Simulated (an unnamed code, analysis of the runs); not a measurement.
# Scatterers in a Ir chain started as a strip of triangles, part 4 of 4

Which defect blocks the current most, and in which spin?

unnamed code; DFT PBE, plane waves, PAW; relaxation of a chain's period (the session's first sound run).

So far, absolute moment (μB): step 2 (the relaxed wire) 1.30; step 3 (channels of the lead, other starting moments, k-mesh 1×1×33) 1.42.

**5. Transmission between the leads**

This step: DFT PBE, plane waves, PAW; transmission of a junction in a chain (unnamed code).

The cell is now read as a scatterer between two semi-infinite leads, named by two sites one period apart. The scattering states in its self-consistent potential are matched to the leads' states at each energy. One point across is taken, as for a wire in vacuum.

The input, input.yaml:

```yaml
crystal:
  lattice:
    - [9.0, 0.0, 0.0]
    - [0.0, 7.5, 0.0]
    - [0.0, 0.0, 21.9395191068]
  atoms:
    - { symbol: Ir, position: [0.375548242, 0.5, -1.0e-10], spin: 0.5 }
    - { symbol: Ir, position: [0.624451758, 0.5, 0.0555555559], spin: 0.5 }
    - { symbol: Ir, position: [0.375548242, 0.5, 0.1111111109], spin: 0.5 }
    - { symbol: Ir, position: [0.624451758, 0.5, 0.1666666669], spin: 0.5 }
    - { symbol: Ir, position: [0.375548242, 0.5, 0.2222222219], spin: 0.5 }
    - { symbol: Ir, position: [0.624451758, 0.5, 0.2777777779], spin: 0.5 }
    - { symbol: Ir, position: [0.4151615374, 0.5, 0.3511041956], spin: 0.59 }
    - { symbol: Ir, position: [0.6734400237, 0.5, 0.3888531707], spin: 0.39 }
    - { symbol: B, position: [0.4688032891, 0.5, 0.4416286018] }
    - { symbol: Ir, position: [0.668852918, 0.5, 0.4990378985], spin: 0.43 }
    - { symbol: Ir, position: [0.4068295705, 0.5, 0.5301582281], spin: 0.59 }
    - { symbol: Ir, position: [0.6081299232, 0.5, 0.608545621], spin: 0.46 }
    - { symbol: Ir, position: [0.375548242, 0.5, 0.6666666669], spin: 0.5 }
    - { symbol: Ir, position: [0.624451758, 0.5, 0.7222222219], spin: 0.5 }
    - { symbol: Ir, position: [0.375548242, 0.5, 0.7777777779], spin: 0.5 }
    - { symbol: Ir, position: [0.624451758, 0.5, 0.8333333329], spin: 0.5 }
    - { symbol: Ir, position: [0.375548242, 0.5, 0.8888888889], spin: 0.5 }
    - { symbol: Ir, position: [0.624451758, 0.5, 0.9444444444], spin: 0.5 }
magnetization:
  spin_polarized: true
kpoints:
  mp_grid: { grid: [1, 1, 6] }
scf:
  occupations: { method: fermi_dirac, width: 0.05 }
hamiltonian:
  xc: pbe
output:
  transmission:
    e_range: [-2, 2]
    de: 0.035
    kmesh: [1, 1]
    reduced_basis: true
    leads: [[16, 0]]
  dos: { projected: true, e_range: [-4, 3] }
  write_potential: true
  write_density: true
  volumetric_format: npy
```

Launch:

```sh
$ dft run input.yaml --threads 4 --pin off --max-ram 8192MiB --backend cpu --events-out ev --progress --plain --runs-dir out
```

Numbers of over 12 decimals in the logs are rounded to 6 here.

Output:

```text
[...]
Crystal: 18 atoms, lattice volume = 1480.918 Å³
Basis set: ecut = 420 eV, 29011 PW (Γ)
Bands: 181, of which v1, the nominal top of the filled ones, is band 146 counted from 1 (145 counted from 0)
Symmetry: 2 space group operations
[...]
k-points: 4 of 6 (time reversal used)
[...]
Starting moments: Σ|m| = 8.46 μB on 17 of 18 sites
[...]
SCF iter   1: F=—  HF=-203002.922127 eV  |F-HF|=—  |Δ(HF+E_count)|=         —  Δρ=1.49e-2 (↑1.49e-2 ↓1.47e-2)  dr2=2.45e1  dr2_m=3.27e-1  M=8.775 μB ∫|m|=8.810 μB  β_m=0.30  ethr=3.10e-3  ⟨swp⟩=6.0  Hψ=5290  notcnv=0  defer=37
[...]
SCF iter  16: F=-203005.346682 eV  HF=-203005.346682 eV  |F-HF|=2.97e-8  |Δ(HF+E_count)|=   1.62e-8  Δρ=6.16e-7 (↑5.57e-7 ↓6.16e-7)  dr2=3.62e-8  dr2_m=2.35e-9  M=15.029 μB ∫|m|=15.231 μB  ethr=1.07e-11  ⟨swp⟩=13.8  Hψ=5652  notcnv=0
SCF 1 converged in 16 iterations: F = -203005.346682 eV  dr2 = 3.62e-8
[...]
transmission: 54 of 324 steps passed
transmission: 81 of 324 steps passed
[...]
transmission: 324 of 324 steps passed
WARN: The output density's exchange-correlation potential varies sharply where the density is thin. Do not read a vacuum level from v_tot or v_xc, or from such a field of the output density. On a cell that repeats whose density bears no net charge and no dipole along the vacuum's axis use v_es (v_loc + v_h of the components); under efield.dipole_correction with no amplitude use v_es + v_field, which holds any externa [...]
SCF converged after 16 iterations
Magnetization: 15.0289 μB (153.5144 up, 138.4856 down)
Absolute magnetization: 15.2307 μB (∫|ρ↑−ρ↓|, with the PAW one-centre terms)
[...]
Per-site moments (μB) at R_I (Å): [(0.595318, 1.005561), (0.637441, 1.005561), (0.725368, 1.005561), (0.662036, 1.005561), (0.846397, 1.005561), (0.558804, 1.005561), (0.597328, 0.843107), (0.394786, 0.897378), (-0.015019, 0.833579), (0.427211, 0.906377), (0.590368, 0.833579), (0.458649, 1.011057), (0.780251, 1.005561), (0.699063, 1.005561), (0.752548, 1.005561), (0.621348, 1.005561), (0.628943, 1.005561), (0.581183, 1.005561)]
Free energy (F): -203005.346682 eV
[...]
Internal energy: -203004.975289 eV  (E = F + TS)
E sigma→0 (E₀):  -203005.160986 eV
Entropy (-TS):   -0.371393 eV (-20.633 meV/atom)
Fermi energy:    -0.319544 eV
[...]
--- Band table (eV; the first three rows and the last of 8) ---
  k-point 0 ↑: bands = [... 142 lower, -0.7943, -0.7745, -0.7657, -0.7410, -0.6651, -0.5853, -0.5332, -0.4997, ... 31 higher]
  k-point 1 ↑: bands = [... 142 lower, -0.7932, -0.7667, -0.7496, -0.7485, -0.6658, -0.6621, -0.5807, -0.5578, ... 31 higher]
  k-point 2 ↑: bands = [... 142 lower, -0.7950, -0.7922, -0.7703, -0.7539, -0.7240, -0.6790, -0.5989, -0.5760, ... 31 higher]
  k-point 3 ↓: bands = [... 142 lower, -0.2248, -0.2079, -0.1475, -0.1233, -0.0820, 0.0223, 0.0440, 0.0791, ... 31 higher]
--- Transmission ---
  basis      : 595 plane waves across, 27 finite elements along
  points     : 1, standing for a mesh of 1 x 1
[...]
crystal 0  : Ir2, at the sites [16, 0], period 2.4377 Å, over 14.63 Å; its Hamiltonian steps by up to 56.2 meV: too much for a lead, lay more layers or, if its atoms are ordered, name the step of that order
[...]
filled         : 8.2 meV under the level at which it is neutral
    channels       : 7.000000e0 up, 8.000000e0 down
[...]
junction   : crystal 0 to crystal 0, -0.61 to 18.89 Å
    transmission   : 2.513204e0 up, 3.257118e0 down
    error estimate : 9.050258e-4 up, 1.963664e-3 down from the reduction of the transverse basis, at the most 6.952212e-3 at -0.810000 eV
    conductance    : 3.3902e14 S/m² at 300 K (3.3878e14 on every other energy)
    error estimate : 0.1 % from the energy spacing and 0.1 % from band edges of the leads and from resonances (wavevectors taken as independent; lower de), 0.0 % from the reduction of the transverse basis, 5.0 % from the steps of its leads' Hamiltonians or their offsets (lay more layers), 0.6 % from the distance to neutral
    resistance     : 1.8097e-3 Ω µm² beyond half of each lead's own
```

The job ended after 1.9 min (4 threads of AMD EPYC 9R45, shared host; peak memory 5.7 GiB).

This step gave:

| Property | Result |
| --- | --- |
| energy at zero smearing | -203005.1610 eV |
| total moment | 15.03 μB |
| absolute moment | 15.23 μB |
| transmission at the energy nearest the Fermi level, spin up | 2.513 |
| transmission at the energy nearest the Fermi level, spin down | 3.257 |
| channels at the energy nearest the Fermi level, spin down | 8 |
| step of the lead's Hamiltonian | 56.2 meV |
| conductance of the junction | 2.953 G₀ |

Table of transmission by energy, zero at the Fermi level:

```csv
energy (eV),spin up,spin down
-2.0000,2.42,1.70
-1.7550,2.63,1.51
-1.5100,3.30,2.28
-1.3000,3.44,2.63
-1.2650,2.98,2.70
-0.9850,3.83,3.33
-0.8800,4.27,3.47
-0.7400,3.15,3.79
-0.4950,3.59,4.56
-0.4600,3.76,4.56
-0.2500,2.85,4.08
-0.0050,2.51,3.26
0.0650,2.45,3.86
0.2400,2.35,3.15
0.4850,2.56,2.80
0.7650,2.64,2.59
1.0100,2.37,2.60
1.2550,1.95,2.58
1.5000,1.80,2.35
1.7450,1.62,2.07
```

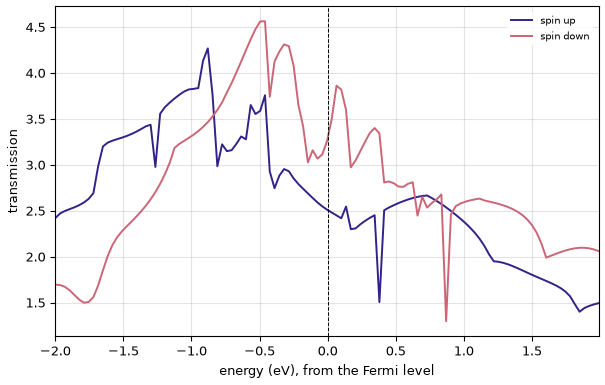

Transmission, plotted against energy.

The open channels of the lead by energy, zero at the Fermi level:

```
energy (eV)  spin up  spin down
     -2.000        5          4
     -1.790        5          5
     -1.615        7          5
     -1.405        7          5
     -1.195        8          5
     -0.985        8          7
     -0.810        6          7
     -0.600        8          8
     -0.390        7          7
     -0.215        7          8
     -0.005        7          8
      0.205        5          7
      0.415        5          7
      0.590        5          7
      0.800        4          5
      1.010        4          5
      1.185        4          4
      1.395        3          4
      1.605        3          3
      1.815        3          3
```

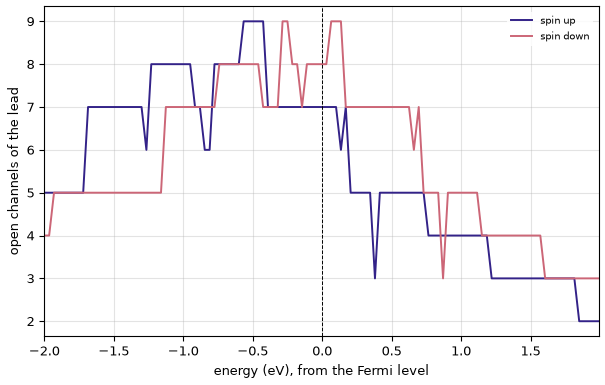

Open channels of the lead against energy.

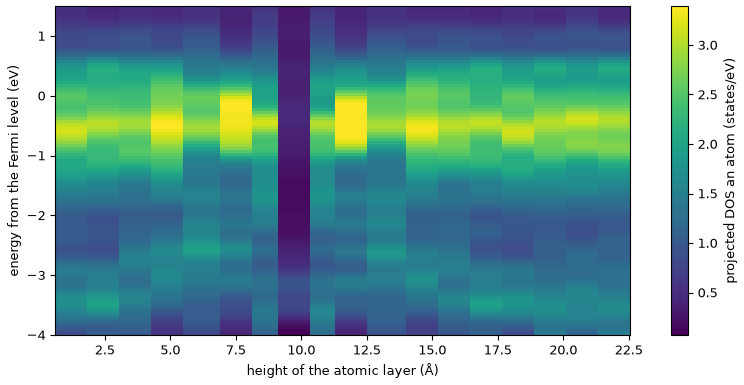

Projected DOS an atom over height of the atomic layer and energy from the Fermi level.  broadened by a Gaussian of 0.15 eV, since few k-points sample the long cell.

By hand: the program gives 3.3902 × 10^14 S/m² over the cell's cross-section of 67.50 Å² = 6.750 × 10^-19 m², so one cell conducts 2.288 × 10^-4 S. Divided by G0 = 2e²/h = 7.748 × 10^-5 S this is 2.95 G0, a resistance of 4.37 kΩ.

The conductance is 2.95 G₀, with 7 spin-up and 8 spin-down channels open in the lead. The lead's Hamiltonian steps by 56.2 meV, which the program calls too much for a lead.

**6. Conductance and thermopower from T(E)**

This step: Landauer integrals over the computed T(E), interpolated linearly between its energies (analysis of the runs above).

Conductance and thermopower are moments of T(E) over the thermal window; sliding the window along E stands for a gate that leaves T(E) rigid.

Numbers from this step:

```yaml
conductance_at_300_k_interpolated_from_t_e: 2.932 G₀
thermopower_at_300_k: -4.091 μV/K
lorenz_number_over_l0: 1.010
spin_polarisation_of_the_transmission: -13.50 %
```

T(E) held rigid; rough near sharp steps of T(E). Table of conductance at 300 K by shift of the leads' level:

```
shift of the leads' level (eV)  conductance at 300 K (G₀)
                         -1.50                       2.79
                         -1.25                       3.06
                         -1.00                       3.58
                         -0.75                       3.48
                         -0.50                       3.98
                         -0.25                       3.41
                          0.00                       2.93
                          0.25                       2.78
                          0.50                       2.68
                          0.75                       2.60
                          1.00                       2.48
                          1.25                       2.27
                          1.50                       2.07
```

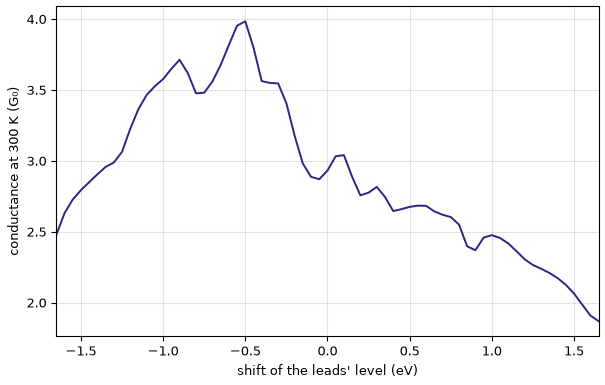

Conductance at 300 K, plotted against shift of the leads' level.

T(E) held rigid; rough near sharp steps of T(E). Table of thermopower at 300 K by shift of the leads' level:

```csv
shift of the leads' level (eV),thermopower at 300 K (μV/K)
-1.6,-6.82
-1.4,-2.74
-1.2,-6.83
-1.0,-2.35
-0.8,2.71
-0.6,-5.38
-0.4,4.77
-0.2,9.85
0.0,-4.09
0.2,2.63
0.4,1.91
0.6,1.05
0.8,5.57
1.0,0.207
1.2,3.12
1.4,2.83
1.6,4.55
```

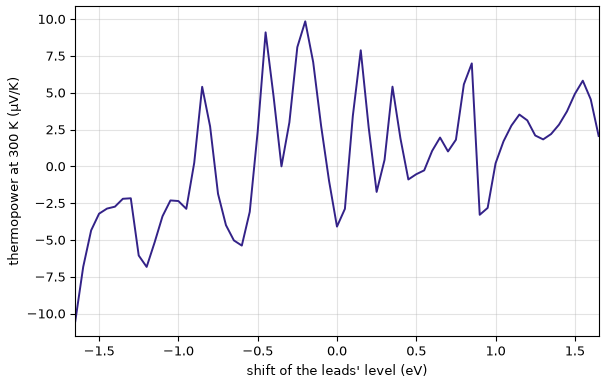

Thermopower at 300 K against shift of the leads' level.

The two levels move by half the bias each and T(E) is held rigid. Current from the zero-bias T(E) against bias:

```csv
bias (V),current from the zero-bias T(E) (μA)
0.000,0
0.100,22.8
0.200,45.7
0.300,68.6
0.400,91.4
0.500,115
0.600,139
0.700,164
0.800,188
0.900,212
1.000,238
1.100,264
1.200,289
1.300,314
1.400,338
1.500,362
1.600,385
1.700,409
1.800,432
1.900,456
2.000,479
```

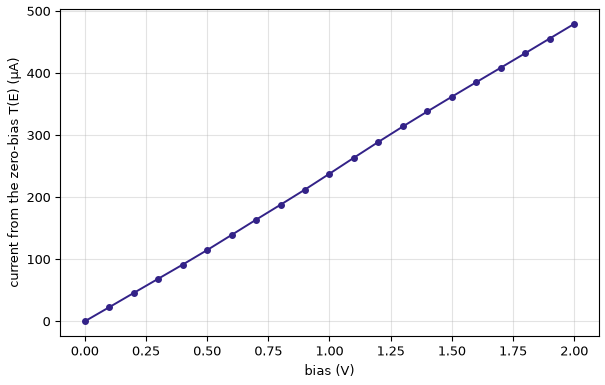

Current from the zero-bias T(E) against bias.

By hand, Mott's formula: S = −(π²k²T/3e) d ln T/dE, and π²k²T/3e = 7.33 μV/K × eV at 300 K. The computed T is 5.66 at -0.075 eV and 6.31 at +0.065 eV (both spins added), so d ln T/dE ≈ 0.779 per eV and S ≈ -5.71 μV/K, against -4.09 from the integrals. The two differ since ln T is not straight over the thermal window.

The thermopower is -4.09 μV/K. The Lorenz ratio is 1.01, where the Wiedemann-Franz law gives 1. Moving the level by up to 0.1 eV either way gives -4.1 to 3.4 μV/K.

**7. Summary of results**

```
conductance of the perfect wire   : 7.98 G₀
conductance, one Ir replaced by B : 2.95 G₀
thermopower, one Ir replaced by B : -4.09 μV/K
```

**Reading.** Summed over the computed window, 48 % of the lead's open channels pass the defect; the conductance at 300 K is 2.95 G₀. With one Ir replaced by B, 38 % of the conductance of that run's own lead (7.68 G₀) is left. Transport is coherent and elastic here: the atoms are frozen, so scattering by vibrations plays no part. With one Ir replaced by B several atoms of the wire itself moved far in the relaxation, so the changed stretch between the held leads may scatter as well as the defect. The free region is short: held atoms still bear up to 0.9 eV/Å after a relaxation, and in that cell it isn't centred on the defect. Spin-orbit coupling is left out, which matters for the bands of heavy atoms. No search over magnetic orders was made; another may lie lower. In 1 run the program finds the step of the lead's Hamiltonian too large, so longer leads may change the transmission.

[Logs are printed without paths, hosts, clocks, repeated set-up lines and the standing remarks that a program may print on its own settings, such as how far it seeks lower states.]

[Hosts, paths, dates, database ids (printed as entryN), source tags and the programs' standing remarks are cut or masked in the printed files.]
